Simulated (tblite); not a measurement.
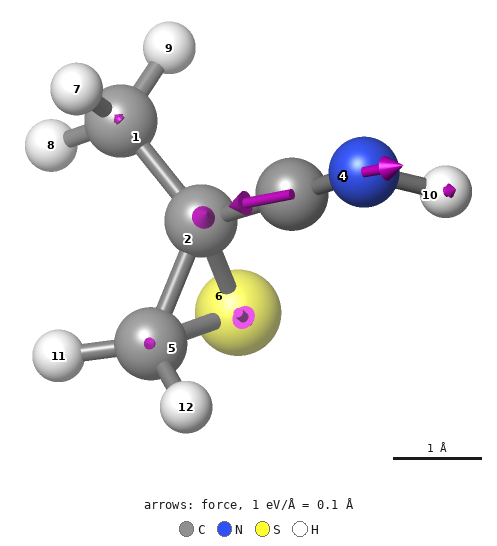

Starting geometry of C4H6NS (multiplicity 2) with the computed forces as purple arrows. The picture is a ball-and-stick view, seen at a tilt.

All numbers below come from GFN2-xTB geometry optimisation, gas phase in tblite 0.8.0. 

> Is this structure relaxed? If not, where do the atoms go?

It isn't relaxed: the largest force vector, on a C atom, is 8.96 eV/Å. The final displacements have little in common with the starting forces (cosine between the two patterns 0.18). The energy falls by 122.7 kJ/mol in 95 geometry steps. The largest move after the best rigid fit is that of the S atom, 0.80 Å. Largest moves by element: S 0.80 Å, H 0.76 Å, C 0.33 Å, N 0.18 Å. Some distances before and after: C–S 1.743 → 2.658 Å, C–S 2.756 → 3.431 Å, C–S 2.746 → 3.345 Å, C–C 1.460 → 1.309 Å. Bonds break, among them: C–S (1.74 → 2.66 Å). Among the angles between lasting bonds that change: C–C–S 64.6° → 106.2°, C–N–H 111.8° → 123.6°, C–C–N 179.4° → 167.8°.

Run time: the GFN2-xTB geometry optimisation behind this (12 atoms in its input) took 0.5 s of wall time on one thread of Arm Neoverse V1, with a peak memory of 0.18 GiB. The host was shared, so the time is rough.
